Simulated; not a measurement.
# Single-point calculation, with input and output: Al₂W

- system: Al₂W (Pnma, 12 atoms in the cell)
- method: DFT PBE, scalar-relativistic, plane waves, PAW, no spin polarisation

The structure was made by a generator, so it may or may not be a known phase. Figures and captions count atoms from 1; the log counts them from 0 in places.

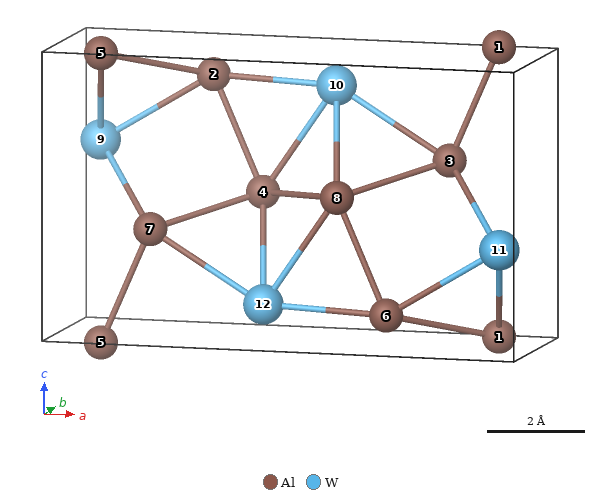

Fig. 1: The structure as given in the input (ball-and-stick view of the cell of the calculation, seen slightly off an axis; atoms are numbered from 1 in the order of the input).

The input:
```yaml
crystal:
  lattice:
    - [10.1615919124, 0.0, 0.0]
    - [0.0, 3.367181225, 0.0]
    - [0.0, 0.0, 6.0704704994]
  atoms:
    - { symbol: Al, position: [0.8984023013, 0.75, 0.0177100707] }
    - { symbol: Al, position: [0.2938644888, 0.75, 0.8814711265] }
    - { symbol: Al, position: [0.7938644888, 0.75, 0.6185288735] }
    - { symbol: Al, position: [0.3984023013, 0.75, 0.4822899293] }
    - { symbol: Al, position: [0.1015976987, 0.25, 0.9822899293] }
    - { symbol: Al, position: [0.7061355112, 0.25, 0.1185288735] }
    - { symbol: Al, position: [0.2061355112, 0.25, 0.3814711265] }
    - { symbol: Al, position: [0.6015976987, 0.25, 0.5177100707] }
    - { symbol: W, position: [0.0541927937, 0.75, 0.638764241] }
    - { symbol: W, position: [0.5541927937, 0.75, 0.861235759] }
    - { symbol: W, position: [0.9458072063, 0.25, 0.361235759] }
    - { symbol: W, position: [0.4458072063, 0.25, 0.138764241] }
basis:
  ecutwfc: 420
kpoints:
  mp_grid: { grid: [2, 6, 4] }
hamiltonian:
  xc: pbe
scf:
  occupations: { method: gaussian, width: 0.1 }
  lower_state_search: "off"
output:
  forces: true
  stress: true
  eigenvalues: true
```

Machine: 1 thread of AMD EPYC (Zen 5), 64 GiB of memory available, shared host.

Launch command:
```bash
dft run input.yaml --threads 1 --pin off --max-ram 2560MiB --backend cpu --events-out ev --progress --plain --runs-dir out
```

Log:
```
Engine: dft, x86_64-unknown-linux-gnu
Pseudopotentials: kind: paw
Pseudopotential: Al, paw, valence charge 3, recommended cutoff 420 eV (normal), Al.paw
Pseudopotential: W, paw, valence charge 14, recommended cutoff 420 eV (normal), W.paw
Functional definition: PBE
  parameter kappa = 0.804
  parameter beta = 0.06672455060314922
  exchange = pbe_x(kappa = kappa, mu = beta*pi^2/3)
  correlation = pbe_c(beta = beta)
Crystal: 12 atoms, lattice volume = 207.707 Å³
Basis set: ecut = 420 eV, 4043 PW (Γ), exchange–correlation on 144×48×90 points (8 copies of the dense FFT grid, shifted against one another)
Bands: 52, of which v1, the nominal top of the filled ones, is band 40 counted from 1 (39 counted from 0)
Symmetry: 8 space group operations
Space group: Pnma (ITA 62), of the structure as read, at distance tolerance 5.9e-5 Å
k-points: 24 of 48
Non-local potential: Al, projectors of the file, l = 0: 2, l = 1: 2, l = 2: 1
Non-local potential: W, projectors of the file, l = 0: 3, l = 1: 2, l = 2: 2, l = 3: 1
PAW form: soft (Blöchl's): semilocal exchange-correlation on the pseudo side does not see the compensation charge
PAW one-centre angular grid: Al, 110 points (default); XC on 64 Gauss nodes
PAW one-centre angular grid: W, 590 points (default); XC on 64 Gauss nodes
Initial density: superposition of atomic densities (neutral atoms: chi_scale 0, normalization atom), corrected by the library's trained network
Initial wavefunctions: pseudopotential atomic-orbital guess
Functional: x = pbe(κ = 0.804, μ = 0.2195149727645171), c = pbe(β = 0.06672455060314922)
SCF iter   1: F=—  HF=-45837.591007 eV  |F-HF|=—  |Δ(HF+E_count)|=         —  Δρ=5.23e-3  dr2=7.93e-2  ethr=1.77e-3  ⟨swp⟩=6.8  Hψ=5344  notcnv=0
preconditioner: auto → Kerker (q_TF=auto, 2.327 Å⁻¹)  [metal: Δε(μ)=0.086 eV  Ē_g=5.390 eV  σ=0.100 eV  W_gap=0.45  n_scr=48 (ndim 8)  ℏωp=17.9 eV  f_vac=0.000  D(μ)=3.03/eV (n_scr^D=14)]
SCF iter   2: F=—  HF=-45837.583036 eV  |F-HF|=—  |Δ(HF+E_count)|=   7.97e-3  Δρ=3.00e-3  dr2=2.62e-2  ethr=9.91e-5  ⟨swp⟩=1.0  Hψ=1440  notcnv=0
SCF iter   3: F=—  HF=-45837.578871 eV  |F-HF|=—  |Δ(HF+E_count)|=   4.17e-3  Δρ=3.77e-4  dr2=3.66e-4  ethr=3.28e-5  ⟨swp⟩=2.2  Hψ=1557  notcnv=0
SCF iter   4: F=—  HF=-45837.578816 eV  |F-HF|=—  |Δ(HF+E_count)|=   5.45e-5  Δρ=8.62e-5  dr2=1.67e-5  ethr=4.57e-7  ⟨swp⟩=2.2  Hψ=1725  notcnv=0
automatic band count: iteration 4 solves 50 bands in place of 52: the levels show a gap, and the empty bands left out lie too high to hold charge; the band table lists the bands solved (type scf.n_extra_bands for more)
SCF iter   5: F=—  HF=-45837.578979 eV  |F-HF|=—  |Δ(HF+E_count)|=   1.63e-4  Δρ=1.85e-5  dr2=7.87e-7  ethr=2.09e-8  ⟨swp⟩=2.1  Hψ=1656  notcnv=0
SCF iter   6: F=-45837.578979 eV  HF=-45837.578979 eV  |F-HF|=1.27e-9  |Δ(HF+E_count)|=   6.31e-9  Δρ=3.49e-6  dr2=2.77e-8  ethr=1.25e-10  ⟨swp⟩=10.6  Hψ=5374  notcnv=0
SCF 1 converged in 6 iterations: F = -45837.578979 eV  dr2 = 2.77e-8
  greatest PAW one-centre occupation: 1.000 electrons in one spin orbital (limit 2), on the W atom at site 11 (counted from 0), in its partial waves of l = 0
```

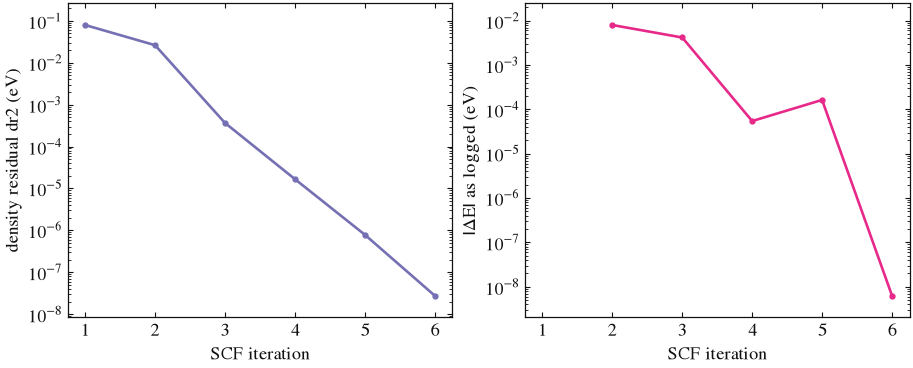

Fig. 2: Convergence of the self-consistent field: density residual dr2 and size of the energy change against the SCF iteration. The residual falls at every step.

```
SCF converged after 6 iterations
Free energy (F): -45837.578979 eV
Harris-Foulkes:  -45837.578979 eV  (|F-HF|=1.27e-9)
Internal energy: -45837.563692 eV  (E = F + TS)
E sigma→0 (E₀):  -45837.571336 eV
Entropy (-TS):   -0.015287 eV (-1.274 meV/atom)
Fermi energy:    11.306904 eV
--- Per-component energies (eV) ---
  E_band       = -758.117636
  E_kinetic    = 1977.979631
  E_local      = -5714.634535  (includes V_loc(G=0)·N_el)
  E_nonlocal   = 90.908280
  E_hartree    = 2300.514653
  E_xc         = -1381.745901
  E_vxc        = -1181.611680  (∫ρ·V_xc dr)
  E_paw        = -37991.243655  (= ΣΔE_a)
  E_vpaw       = -531.788966  (= ΣTr[D̂ρ^β])
  E_aug_tail   = -0.000252  (compensation charges beyond the density's cutoff)
  E_ewald      = -5119.341913
  E_smearing   = -0.015287  (= −TS)
  E_closure    = 0.000000  (closes the sum)
  Σ components = -45837.578979   (vs F -45837.578979, Δ=0.00e0)
--- Forces (eV/Å), atoms counted from 1 ---
  atom   1  Al     0.10933605    -0.00000000     0.01734371
  atom   2  Al     0.04003643    -0.00000000    -0.05835504
  atom   3  Al     0.04003643     0.00000000     0.05835504
  atom   4  Al     0.10933605     0.00000000    -0.01734371
  atom   5  Al    -0.10933605     0.00000000    -0.01734371
  atom   6  Al    -0.04003643     0.00000000     0.05835504
  atom   7  Al    -0.04003643    -0.00000000    -0.05835504
  atom   8  Al    -0.10933605    -0.00000000     0.01734371
  atom   9  W     -0.00498816     0.00000000     0.16839793
  atom  10  W     -0.00498816    -0.00000000    -0.16839793
  atom  11  W      0.00498816    -0.00000000    -0.16839793
  atom  12  W      0.00498816     0.00000000     0.16839793
  max |Σ_I F_I| component: 1.73e-18 eV/Å
--- Stress (GPa, compression-positive) ---
       -0.000626       0.000000      -0.000000
        0.000000       0.037415       0.000000
       -0.000000       0.000000      -0.264482
  P = ⅓ Tr σ = -0.0759 GPa (-0.759 kbar)
--- Band table (eV; the first three rows and the last of 24) ---
  k-point 0: bands = ["-62.3417", "-62.3417", "-62.2431", "-62.2431", "-26.8987", "-26.8983", "-26.7026", "-26.7026", "-26.6804", "-26.6795", "-26.5241", "-26.5240", "-26.2677", "-26.2677", "-26.2069", "-26.2068", "1.3412", "2.8191", "2.9361", "5.3208", "5.4324", "5.9235", "6.1774", "6.5675", "6.7211", "7.1974", "7.5942", "7.8690", "8.7516", "8.9774", "9.4793", "9.5061", "9.5227", "9.5594", "10.0974", "10.5160", "10.5672", "10.6172", "10.8276", "12.3699", "12.4890", "12.6883", "12.7410", "12.8580", "13.2593", "13.6394", "13.7547", "13.7765", "14.0191", "14.1414"]
  k-point 1: bands = ["-62.3417", "-62.3417", "-62.2431", "-62.2431", "-26.8984", "-26.8981", "-26.7026", "-26.7026", "-26.6805", "-26.6800", "-26.5236", "-26.5236", "-26.2677", "-26.2677", "-26.2073", "-26.2072", "1.6220", "3.0027", "3.1289", "4.0373", "4.6711", "5.4448", "6.5505", "6.8564", "7.2479", "7.5090", "7.7039", "8.5744", "8.6043", "8.8868", "9.5264", "9.5351", "9.6882", "9.9666", "10.1057", "10.3574", "10.6069", "10.6980", "11.2691", "12.3608", "12.4261", "12.5542", "12.5573", "12.6608", "12.7748", "12.9815", "13.3996", "13.7985", "13.9712", "14.7757"]
  k-point 2: bands = ["-62.3417", "-62.3417", "-62.2431", "-62.2431", "-26.8980", "-26.8980", "-26.7026", "-26.7026", "-26.6805", "-26.6805", "-26.5232", "-26.5232", "-26.2678", "-26.2678", "-26.2077", "-26.2077", "2.4133", "2.4133", "3.6662", "3.6662", "4.2790", "4.2790", "6.6261", "6.6261", "7.9313", "7.9313", "8.2754", "8.2754", "8.9489", "8.9489", "9.5773", "9.5773", "9.8776", "9.8776", "10.4624", "10.4624", "10.5664", "10.5664", "11.9864", "11.9864", "12.1758", "12.1758", "12.5499", "12.5499", "12.8889", "12.8889", "13.1801", "13.1801", "14.5279", "14.5279"]
  k-point 23: bands = ["-62.2889", "-62.2889", "-62.2889", "-62.2889", "-26.9206", "-26.9206", "-26.9206", "-26.9206", "-26.5909", "-26.5909", "-26.5909", "-26.5909", "-26.2202", "-26.2202", "-26.2202", "-26.2202", "5.1291", "5.1291", "5.1291", "5.1291", "6.3444", "6.3444", "6.3444", "6.3444", "7.8254", "7.8254", "7.8254", "7.8254", "8.8536", "8.8536", "8.8536", "8.8536", "9.2220", "9.2220", "9.2220", "9.2220", "9.7728", "9.7728", "9.7728", "9.7728", "11.8229", "11.8229", "11.8229", "11.8229", "13.9444", "13.9444", "13.9444", "13.9444", "14.3408", "14.3408"]
```

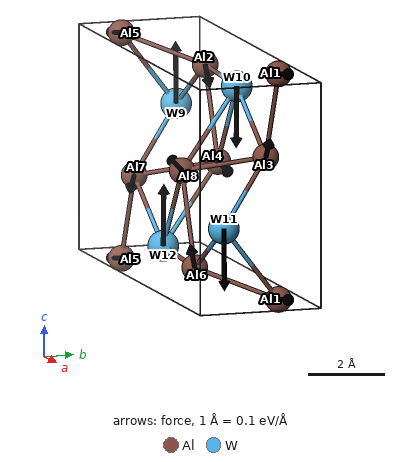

Fig. 3: Forces on the atoms as black arrows (ball-and-stick view of the cell of the calculation, seen slightly off an axis; atoms are numbered from 1 in the order of the input). The largest act on all 4 W atoms (0.17 eV/Å); Al1, Al4, Al5, Al8 (0.11 eV/Å); Al2, Al3, Al6, Al7 (0.07 eV/Å). The geometry is not a stationary point of this energy.

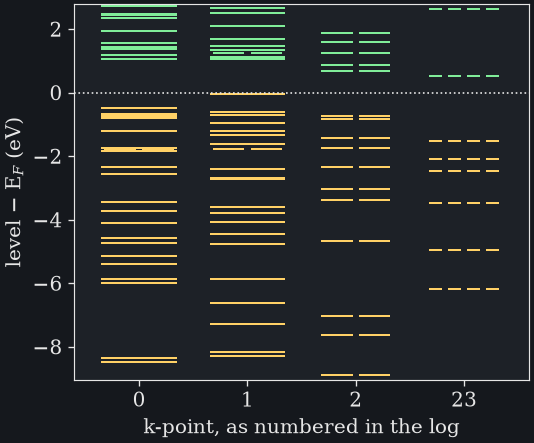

Fig. 4: Kohn–Sham levels near the Fermi level (dotted) at the few k-points that the log prints; levels within 0.02 eV of each other stand side by side. The system is metallic on the full mesh.

Key numbers:

```csv
quantity,value
outcome,converged
space group (tolerance 0.01 Å),Pnma (62)
electrons treated,80
free energy,−45837.5790 eV
Fermi energy,11.307 eV
gap on the k-point mesh,none (metallic)
pressure,−0.08 GPa
largest force (length of the vector),0.168 eV/Å
wall time,4.2 s
peak memory,0.59 GiB
```

Spin–orbit coupling is left out, which matters for W.
